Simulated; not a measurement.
# An Al vacancy in corundum Al2O3, 119 atoms, charge 0, part 3 of 4

PAW. The steps go on from the part before.

## Step 4: Elastic band between the two sites

The input, in.yaml:

```yaml
crystal:
  lattice:
    - [9.547862, 0.000000, 0.000000]
    - [-4.773931, 8.268691, 0.000000]
    - [0.000000, 0.000000, 13.013576]
  atoms:
    - { symbol: Al, position: [0.333244, 0.162192, 0.183634] }
    - { symbol: Al, position: [0.329371, 0.666072, 0.183682] }
    - { symbol: Al, position: [0.832928, 0.166024, 0.187017] }
    - { symbol: Al, position: [0.837191, 0.670883, 0.183819] }
    # ... 4 atom lines left out here ...
    - { symbol: Al, position: [0.176466, 0.336604, 0.314221] }
    # ... 2 atom lines left out here ...
    - { symbol: Al, position: [0.659855, 0.822498, 0.314366] }
    # ... 10 atom lines left out here ...
    - { symbol: Al, position: [0.499386, 0.499284, 0.157640] }
    # ... 13 atom lines left out here ...
    - { symbol: Al, position: [0.333844, 0.668458, 0.481095] }
    # ... 13 atom lines left out here ...
    - { symbol: O, position: [0.661914, 0.499247, 0.241133], spin: 0.167 }
    # ... 7 atom lines left out here ...
    - { symbol: O, position: [0.499124, 0.660636, 0.241859], spin: 0.167 }
    - { symbol: O, position: [0.338208, 0.337328, 0.241737], spin: 0.167 }
    # ... 14 atom lines left out here ...
    - { symbol: O, position: [0.683982, 0.699258, 0.417786], spin: 0.167 }
    # ... 2 atom lines left out here ...
    - { symbol: O, position: [0.515634, 0.315078, 0.417816], spin: 0.167 }
    # ... 21 atom lines left out here ...
    - { symbol: O, position: [0.299743, 0.483713, 0.417640], spin: 0.167 }
    # ... 19 atom lines left out here ...
  symmetry: { detect: false }
kpoints:
  mp_grid: { grid: [1, 1, 1], shift: [0.25, 0.25, 0.25] }
hamiltonian:
  xc: pbesol
magnetization:
  spin_polarized: true
scf:
  occupations: { method: fermi_dirac, width: 0.01 }
neb:
  images: 5
  f_tol: 0.06
  max_iterations: 90
  relax_end_points: true
  final_atoms:
    - { symbol: Al, position: [0.333244, 0.162192, 0.183634] }
    - { symbol: Al, position: [0.329371, 0.666072, 0.183682] }
    - { symbol: Al, position: [0.832928, 0.166024, 0.187017] }
    - { symbol: Al, position: [0.837191, 0.670883, 0.183819] }
    # ... 4 atom lines left out here ...
    - { symbol: Al, position: [0.176466, 0.336604, 0.314221] }
    # ... 2 atom lines left out here ...
    - { symbol: Al, position: [0.659855, 0.822498, 0.314366] }
    # ... 10 atom lines left out here ...
    - { symbol: Al, position: [0.499386, 0.499284, 0.157640] }
    # ... 13 atom lines left out here ...
    - { symbol: Al, position: [0.500000, 0.500000, 0.352060] }
    # ... 13 atom lines left out here ...
    - { symbol: O, position: [0.661914, 0.499247, 0.241133], spin: 0.167 }
    # ... 7 atom lines left out here ...
    - { symbol: O, position: [0.499124, 0.660636, 0.241859], spin: 0.167 }
    - { symbol: O, position: [0.338208, 0.337328, 0.241737], spin: 0.167 }
    # ... 14 atom lines left out here ...
    - { symbol: O, position: [0.683982, 0.699258, 0.417786], spin: 0.167 }
    # ... 2 atom lines left out here ...
    - { symbol: O, position: [0.515634, 0.315078, 0.417816], spin: 0.167 }
    # ... 21 atom lines left out here ...
    - { symbol: O, position: [0.299743, 0.483713, 0.417640], spin: 0.167 }
    # ... 19 atom lines left out here ...
```

Started as:

```console
$ dft run in.yaml --threads 4 --pin off --max-ram 42750MiB --runs-dir r --events-out ev --progress --plain --backend cuda --devices 0, --max-vram 37GiB
```

The program printed:

```text
Pseudopotentials: kind: paw
Functional definition: PBEsol
  exchange = pbesol_x
  correlation = pbesol_c
parallel-image band execution: 3 concurrent image workers
NEB image 0
Crystal: 119 atoms, lattice volume = 1027.400 Å³
Basis set: ecut = 420 eV, 20023 PW (Γ), exchange–correlation on 128×128×180 points (8 copies of the dense FFT grid, shifted against one another)
Bands: 407, of which v1, the nominal top of the filled ones, is band 287 counted from 1 (286 counted from 0)
Symmetry: 1 space group operations
k-points: 1
Non-local potential: Al, projectors of the file, l = 0: 2, l = 1: 2, l = 2: 1
Non-local potential: O, projectors of the file, l = 0: 2, l = 1: 2, l = 2: 1
PAW form: soft (Blöchl's): semilocal exchange-correlation on the pseudo side does not see the compensation charge
PAW frozen core: Al, regenerated for the run's functional, and the local potential with it (the file was generated under x = pbe(κ = 0.804, μ = 0.2195149727645171), c = pbe(β = 0.06672455060314922))
PAW frozen core: O, regenerated for the run's functional, and the local potential with it (the file was generated under x = pbe(κ = 0.804, μ = 0.2195149727645171), c = pbe(β = 0.06672455060314922))
PAW one-centre angular grid: Al, 110 points (default); XC on 64 Gauss nodes
PAW one-centre angular grid: O, 110 points (default); XC on 64 Gauss nodes
Initial density: superposition of atomic densities (chi_scale 0.1, normalization cell, long waves kept (reshape's long-wave potential 0.25 eV rms))
Starting moments: Σ|m| = 1.002 μB on 6 of 119 sites
Initial wavefunctions: pseudopotential atomic-orbital guess
Functional: x = pbesol(κ = 0.804, μ = 0.12345679012345678), c = pbesol(β = 0.046)
SCF iter   1: F=—  HF=-65248.410355 eV  |F-HF|=—  |Δ(HF+E_count)|=         —  Δρ=5.92e-2 (↑5.78e-2 ↓5.92e-2)  dr2=1.38e2  dr2_m=2.78e-1  M=1.004 μB ∫|m|=1.105 μB  β_m=0.30  ethr=3.10e-3  ⟨swp⟩=7.0  Hψ=3748  notcnv=0  defer=78
preconditioner: auto → Resta (q_TF=auto, 2.475 Å⁻¹)  ε∞=3.3  [insulator: Δε(μ)=0.121 eV  Ē_g=18.150 eV  σ=0.010 eV  W_gap=1.00  n_scr=250 (ndim 8)  ℏωp=27.7 eV  f_vac=0.000  D(μ)=0.48/eV (n_scr^D=0)  ε∞_Penn≈3.3]
spin=Collinear: Resta preconditioning applied to the charge; magnetization (m = ρ↑ − ρ↓) channel mixes plain (no charge-response kernel on spin).
[... 19 lines of SCF cycles left out ...]
SCF iter  19: F=—  HF=-65209.365181 eV  |F-HF|=—  |Δ(HF+E_count)|=   1.50e-2  Δρ=1.64e-3 (↑7.76e-4 ↓1.64e-3)  dr2=1.77e-2  dr2_m=1.25e-2  M=3.000 μB ∫|m|=3.192 μB  β_m=0.24  ethr=2.20e-5  ⟨swp⟩=2.0  Hψ=599  notcnv=0  defer=230
SCF iter  20: F=—  HF=-65209.366216 eV  |F-HF|=—  |Δ(HF+E_count)|=   1.04e-3  Δρ=1.30e-3 (↑6.44e-4 ↓1.30e-3)  dr2=1.49e-2  dr2_m=7.17e-3  M=3.000 μB ∫|m|=3.195 μB  β_m=0.23  ethr=3.09e-6  ⟨swp⟩=2.0  Hψ=807  notcnv=0  defer=230
NSCF: frozen V_eff on 1 k-points
NEB image 6
Initial density: superposition of atomic densities (chi_scale 0.1, normalization cell, long waves kept (reshape's long-wave potential 0.28 eV rms))
[... from here the SCF cycle lines were not kept, up to the last twenty ...]
preconditioner: auto → Resta (q_TF=auto, 2.475 Å⁻¹)  ε∞=3.4  [insulator: Δε(μ)=0.041 eV  Ē_g=18.054 eV  σ=0.010 eV  W_gap=0.78  n_scr=250 (ndim 8)  ℏωp=27.7 eV  f_vac=0.000  D(μ)=19.87/eV (n_scr^D=108)  ε∞_Penn≈3.4]
spin=Collinear: Resta preconditioning applied to the charge; magnetization (m = ρ↑ − ρ↓) channel mixes plain (no charge-response kernel on spin).
Mixer restart at iter 11: flushing history
spin-set hold released at iteration 11 (site moments contracting): the magnetisation degrees of freedom join the quasi-Newton model from the next iteration; the mixer history was flushed
NSCF: frozen V_eff on 1 k-points
NEB end point (image 0): max|allowed force component| = 2.336e-2 eV/Å (the criterion of neb.relax_end_points is 1.200e-2)
NEB end point (image 6): max|allowed force component| = 3.438e0 eV/Å (the criterion of neb.relax_end_points is 1.200e-2)
NEB image 0, for its relaxation
Initial density: handed on by an earlier stage of this run
Starting moments: Σ|m| = 1.002 μB on 6 of 119 sites; this step starts from the density that it was given
Initial wavefunctions: those handed on with the density
preconditioner: auto → Resta (q_TF=auto, 2.475 Å⁻¹)  ε∞=3.6  [insulator: Δε(μ)=0.087 eV  Ē_g=17.317 eV  σ=0.010 eV  W_gap=0.97  n_scr=250 (ndim 8)  ℏωp=27.7 eV  f_vac=0.002  D(μ)=2.60/eV (n_scr^D=2)  ε∞_Penn≈3.6]
spin=Collinear: Resta preconditioning applied to the charge; magnetization (m = ρ↑ − ρ↓) channel mixes plain (no charge-response kernel on spin).
NEB image 0, for its relaxation
preconditioner: auto → Resta (q_TF=auto, 2.475 Å⁻¹)  ε∞=3.6  [insulator: Δε(μ)=0.087 eV  Ē_g=17.317 eV  σ=0.010 eV  W_gap=0.97  n_scr=250 (ndim 8)  ℏωp=27.7 eV  f_vac=0.002  D(μ)=2.55/eV (n_scr^D=2)  ε∞_Penn≈3.6]
spin=Collinear: Resta preconditioning applied to the charge; magnetization (m = ρ↑ − ρ↓) channel mixes plain (no charge-response kernel on spin).
NEB image 0, for its relaxation
preconditioner: auto → Resta (q_TF=auto, 2.475 Å⁻¹)  ε∞=3.6  [insulator: Δε(μ)=0.088 eV  Ē_g=17.317 eV  σ=0.010 eV  W_gap=0.98  n_scr=250 (ndim 8)  ℏωp=27.7 eV  f_vac=0.002  D(μ)=2.47/eV (n_scr^D=2)  ε∞_Penn≈3.6]
spin=Collinear: Resta preconditioning applied to the charge; magnetization (m = ρ↑ − ρ↓) channel mixes plain (no charge-response kernel on spin).
NEB image 0
preconditioner: auto → Resta (q_TF=auto, 2.475 Å⁻¹)  ε∞=3.6  [insulator: Δε(μ)=0.088 eV  Ē_g=17.317 eV  σ=0.010 eV  W_gap=0.98  n_scr=250 (ndim 8)  ℏωp=27.7 eV  f_vac=0.002  D(μ)=2.48/eV (n_scr^D=2)  ε∞_Penn≈3.6]
spin=Collinear: Resta preconditioning applied to the charge; magnetization (m = ρ↑ − ρ↓) channel mixes plain (no charge-response kernel on spin).
NSCF: frozen V_eff on 1 k-points
NEB end point (image 0): relaxed in 21 SCF iterations, 0.000235 eV lower, largest move of an atom 0.001 Å; moment 3.000 (absolute 3.215) to 3.000 (absolute 3.215) μB; not tested for a saddle point
NEB image 6, for its relaxation
preconditioner: auto → Kerker (q_TF=auto, 2.475 Å⁻¹)  [metal: Δε(μ)=0.020 eV  Ē_g=17.216 eV  σ=0.010 eV  W_gap=0.47  n_scr=250 (ndim 8)  ℏωp=27.7 eV  f_vac=0.000  D(μ)=38.93/eV (n_scr^D=298)]
spin=Collinear: Kerker preconditioning applied to the charge; magnetization (m = ρ↑ − ρ↓) channel mixes plain (no charge-response kernel on spin).
NEB image 6, for its relaxation
[... 46 lines left out ...]
spin=Collinear: Resta preconditioning applied to the charge; magnetization (m = ρ↑ − ρ↓) channel mixes plain (no charge-response kernel on spin).
NEB iter   1: max|band force component| = 1.208e2 eV/Å  barrier→ = 26.3453 eV  barrier← = 26.3467 eV  Δτ_max = 0.2000 Å  (203 SCF iters)
[... from here on, the SCF cycles and remarks between the steps are left out, and one step in 5 is shown ...]
NEB iter   2: max|band force component| = 1.671e1 eV/Å  barrier→ = 4.2334 eV  barrier← = 4.2348 eV  Δτ_max = 0.0773 Å  (107 SCF iters)
NEB iter   5: max|band force component| = 2.865e0 eV/Å  barrier→ = 2.0990 eV  barrier← = 2.1004 eV  Δτ_max = 0.0417 Å  (89 SCF iters)
NEB iter  10: max|band force component| = 1.079e0 eV/Å  barrier→ = 2.0110 eV  barrier← = 2.0123 eV  Δτ_max = 0.0315 Å  (95 SCF iters)
NEB iter  15: max|band force component| = 1.863e-1 eV/Å  barrier→ = 2.0740 eV  barrier← = 2.0754 eV  CI = image 2  Δτ_max = 0.0213 Å  (86 SCF iters)
NEB iter  20: max|band force component| = 1.560e-2 eV/Å  barrier→ = 2.0662 eV  barrier← = 2.0676 eV  CI = image 2  Δτ_max = 0.0000 Å  (55 SCF iters)
NEB iter  21: max|band force component| = 1.560e-2 eV/Å  barrier→ = 2.0662 eV  barrier← = 2.0676 eV  CI = image 2  CI's point: of a kind that is not told: a solve is, or may be, on another electronic state  Δτ_max = 0.0000 Å  (960 SCF iters)
  M     (μB):  +3.0000  +3.0000  +3.0000  +3.0000  +3.0000  +3.0000  +3.0000
  M_abs (μB):   3.2149   3.2136   3.2184   3.2214   3.2233   3.2146   3.2164
WARN: NEB: the barrier is in doubt: a check of the path was left unfinished. Check it with more images (neb.images), a lower neb.f_tol or relaxed end points, with more memory where climbing_image_order says no_room, or from a path moved off its symmetry (neb.initial_path) where it says another_state
SCF converged after 10 iterations
Magnetization: 3.0000 μB (288.0000 up, 285.0000 down)
Absolute magnetization: 3.2184 μB (∫|ρ↑−ρ↓|, with the PAW one-centre terms)
Spin contamination: 0.0048 ħ² per cell (⟨S²⟩ above its minimum at these occupations)
Per-site moments (μB) at R_I (Å): [(-0.0008765687861619732, 0.7509296609306784), (-6.760136723379e-5, 0.7492956162645479), (-2.021464366714959e-6, 0.7623503509917354), (-0.00032964492163829853, 0.7510074528268134), (-0.00018178471780589542, 0.7633909674155364), (1.597024579366176e-5, 0.7664994709185773), (-7.899624821304083e-5, 0.7624711542312236), (-8.158177171881883e-5, 0.7621006518806037), (-0. [...]
Free energy (F): -65207.303909 eV
Harris-Foulkes:  -65207.303909 eV  (|F-HF|=9.47e-9)
Internal energy: -65207.297439 eV  (E = F + TS)
E sigma→0 (E₀):  -65207.300674 eV
Entropy (-TS):   -0.006470 eV (-0.054 meV/atom)
Fermi energy:    7.556369 eV
--- Per-component energies (eV) ---
  E_band       = 573.679954
  E_kinetic    = 14100.702876
  E_local      = -24015.972518  (includes V_loc(G=0)·N_el)
  E_nonlocal   = 3915.873992
  E_hartree    = 8818.283190
  E_xc         = -7223.125931
  E_vxc        = -8271.543208  (∫ρ·V_xc dr)
  E_paw        = -32386.267955  (= ΣΔE_a)
  E_vpaw       = -2792.129245  (= ΣTr[D̂ρ^β])
  E_aug_tail   = 0.181460  (compensation charges beyond the density's cutoff)
  E_ewald      = -28420.412818
  E_core_change = 3.440264  (= ΣΔE_core)
  E_smearing   = -0.006470  (= −TS)
  E_closure    = 0.000000  (closes the sum)
  Σ components = -65207.303909   (vs F -65207.303909, Δ=0.00e0)
--- Forces (eV/Å), atoms counted from 1 ---
  atom   1  Al     0.00020041    -0.00041257    -0.00002433
  atom   2  Al    -0.00006397     0.00023610     0.00097250
[... 6 atoms left out ...]
  atom   9  Al    -0.00035180    -0.00054518     0.00233095
[... 1 atom left out ...]
  atom  11  Al     0.00306169    -0.00233698     0.00199059
  atom  12  Al    -0.00143901    -0.00233467    -0.00106354
[... 3 atoms left out ...]
  atom  16  Al     0.00336945     0.00170198    -0.00439368
[... 1 atom left out ...]
  atom  18  Al     0.00078342     0.00299265     0.00143627
  atom  19  Al    -0.00213638    -0.00220048     0.00143159
[... 3 atoms left out ...]
  atom  23  Al    -0.00162073     0.00031168    -0.00004695
[... 13 atoms left out ...]
  atom  37  Al    -0.00677766    -0.00338862     0.00289738
[... 13 atoms left out ...]
  atom  51  O      0.00034917    -0.00018450    -0.00076924
[... 7 atoms left out ...]
  atom  59  O      0.00093793    -0.00017415    -0.00000361
  atom  60  O      0.00072451    -0.00017250     0.00004300
[... 14 atoms left out ...]
  atom  75  O      0.00003247    -0.00066547     0.00125054
[... 2 atoms left out ...]
  atom  78  O     -0.00118791     0.00080065    -0.00021002
  atom  79  O      0.00227132     0.00410960    -0.00481275
[... 13 atoms left out ...]
  atom  93  O     -0.00075764    -0.00175341     0.00284530
[... 6 atoms left out ...]
  atom 100  O      0.00326200     0.00258213    -0.00217619
[... 19 atoms left out ...]
  max |Σ_I F_I| component: 1.40e-5 eV/Å
--- Band table (eV) ---
[... 2 lines left out ...]
--- NEB band (7 images, 21 band iterations, 2795 SCF iterations, 246 more in tests of the images' electronic states and relaxations of end points) ---
  forward barrier  = 2.066177 eV
  backward barrier = 2.067555 eV
  lagrangian_above_aufbau_ev (what the smearing adds, to first order; not taken off the barriers): saddle image -0.001960 eV, end points -0.000252 and -0.000374 eV
  climbing image's point = of a kind that is not told: a solve is, or may be, on another electronic state (lowest curvatures found: -3.29 and 1.52 eV/Å²)
  energies are F+E_penalty+E_count in eV, relative to image 0
  image     s (Å)  Δ vs image 0  max|band force component| (eV/Å)     M (μB)  M_abs (μB)
      0    0.0000      0.000000                                 —    +3.0000      3.2149
      1    0.5924      0.938595                          2.857e-3    +3.0000      3.2136
  *   2    1.1848      2.066177                          6.146e-3    +3.0000      3.2184
      3    1.9268      1.728940                          1.560e-2    +3.0000      3.2214
      4    2.6689      1.907406                          4.391e-3    +3.0000      3.2233
      5    3.4111      1.434615                          3.182e-3    +3.0000      3.2146
      6    4.1535     -0.001378                                 —    +3.0000      3.2164
  climbing-image geometry (image 2):
  cell:  # Å, volume = 1027.4000 Å³
    - [9.547862, 0.0, 0.0]
    - [-4.773931, 8.268691, 0.0]
    - [0.0, 0.0, 13.013576]
  atoms:
    - { symbol: Al, position: [0.33281732999883407, 0.16006376615028156, 0.1826080039333294] }
    - { symbol: Al, position: [0.329228882744491, 0.6657281434050044, 0.18379439556749552] }
[... 6 atoms left out ...]
    - { symbol: Al, position: [0.16819290571231663, 0.32958217010698826, 0.31288241356155394] }
[... 2 atoms left out ...]
    - { symbol: Al, position: [0.6654050251092489, 0.8289541567062686, 0.31340901456720427] }
[... 10 atoms left out ...]
    - { symbol: Al, position: [0.4991858728532103, 0.5011351287260658, 0.15693273881493872] }
[... 27 atoms left out ...]
    - { symbol: O, position: [0.6581683861793104, 0.49746739868307244, 0.2400427506432245] }
[... 7 atoms left out ...]
    - { symbol: O, position: [0.49871678620982063, 0.6620441558915141, 0.2444319626841864] }
    - { symbol: O, position: [0.3332092686385265, 0.335260053429042, 0.2381339980733879] }
[... 14 atoms left out ...]
    - { symbol: O, position: [0.6580596908321759, 0.691519001274737, 0.42401720567313383] }
[... 2 atoms left out ...]
    - { symbol: O, position: [0.5116060977436316, 0.31180250192722947, 0.4183809661782817] }
[... 21 atoms left out ...]
    - { symbol: O, position: [0.30098537524655933, 0.45846811502707435, 0.41405253735116526] }
[... 19 atoms left out; the next input holds them all, rounded ...]
```

Run time: 9.1 min. Hardware: 1 × NVIDIA H100 80GB HBM3 with 4 threads of AMD EPYC 7R13, shared host; peak host memory 3.5 GiB.

Images of the final band:

```
image  path (Å)  energy (eV)  Al37: x      y  z (Å)
    0      0.00        0.000   -0.004  5.528  6.260
    1      0.59        0.939    0.397  5.429  6.060
    2      1.18        2.066    0.914  5.358  5.895
    3      1.93        1.729    1.381  5.228  5.510
    4      2.67        1.907    1.593  5.071  4.998
    5      3.41        1.435    2.016  4.552  4.802
    6      4.15       -0.001    2.404  4.135  4.585
```

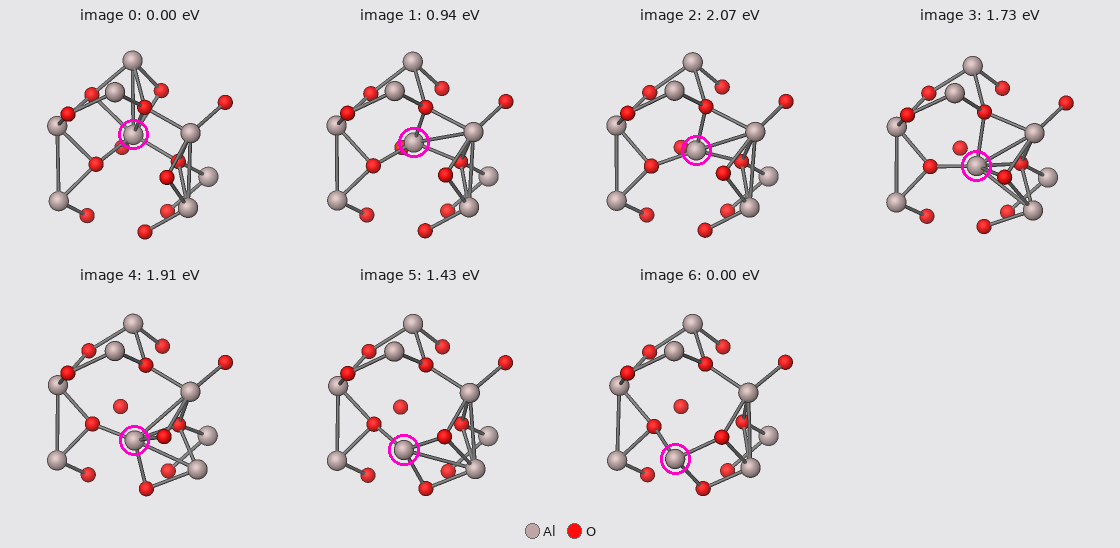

The atoms about the path in each image; Al37 is ringed.

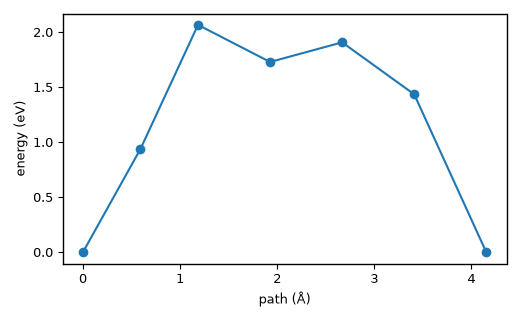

Energy along the path.

At the highest image the nearest atoms to Al37 are O100 at 1.66 Å, O79 at 1.72 Å, O93 at 1.80 Å, O75 at 2.13 Å, Al16 at 2.48 Å.

The barrier read from these images is 2.07 eV, at the single k point (¼, ¼, ¼) in a cell of 119 atoms; the order of the top was left open. The log doubts the barrier: the images may stand on different electronic states.

[end of part 3 of 4]
